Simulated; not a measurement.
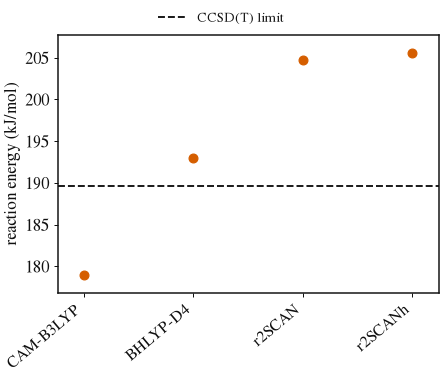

Electronic reaction energy of Si₂H₅OBr (O[SiH2][SiH2]Br) → SiH₄O (O[SiH3]) + SiHBr ([SiH]Br) [singlet] (SMILES in brackets) at several levels (functionals in def2-TZVPP unless a basis is named), isolated molecules at PBE0-D4 triple-zeta geometries, minima by their frequencies, no zero-point or thermal terms. The line is frozen-core CCSD(T) at the basis limit (MP2 extrapolated from triple and quadruple zeta, plus CCSD(T) less MP2 in a smaller set). No dispersion term is added to CAM-B3LYP, r2SCAN and r2SCANh. The limit lies 7.8 kJ/mol from CCSD(T)/def2-TZVPP, so the line itself is uncertain by a part of that.

> What range do the values span, the line included?

From 178.9 kJ/mol (CAM-B3LYP) to 205.6 kJ/mol (r2SCANh).

> Give the values.

```tsv
level	kJ/mol	less CCSD(T) limit
CAM-B3LYP	178.9	−10.7
BHLYP-D4	193.0	3.3
r2SCAN	204.7	15.0
r2SCANh	205.6	15.9
CCSD(T) limit	189.7	0.0
```

Known limits of this run: no scalar relativity up to krypton; outer-core shells are correlated without core-valence functions, which makes the correlated values less sure; one conformer of each flexible molecule.
